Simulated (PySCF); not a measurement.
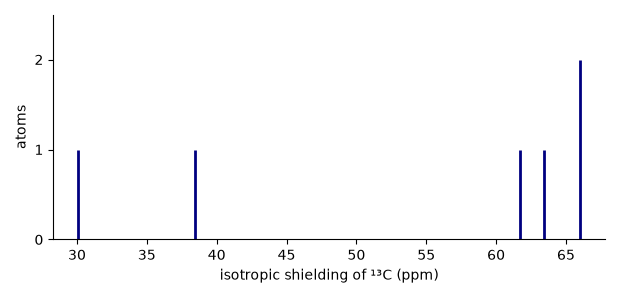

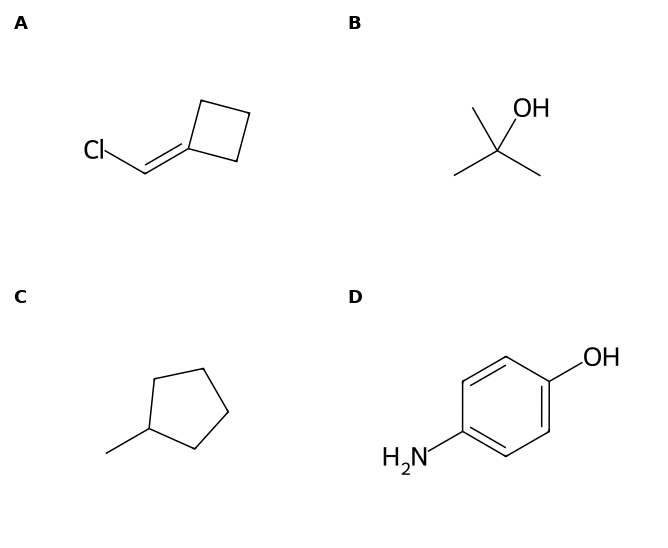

The sticks are computed shieldings of one of the molecules, for one fixed geometry (PBE0-D3(BJ)/def2-SVP) with near-equal lines merged to their mean. Low shielding means a high chemical shift. Method: GIAO LC-wPBE/pcSseg-1 NMR shielding, non-relativistic, gas phase (PySCF 2.14.0).

### Match the spectrum to a structure.

D, `Nc1ccc(O)cc1`. Its 6 C atoms give lines at 30.1, 38.4, 61.7, 63.4, 66.0 (2 atoms) ppm.

Cost: 4 timed runs behind this (LC-wPBE/pcSseg-1 NMR shielding; inputs of 13 to 18 atoms) took 24 to 54 s of wall time each, on one thread (processor not recorded).
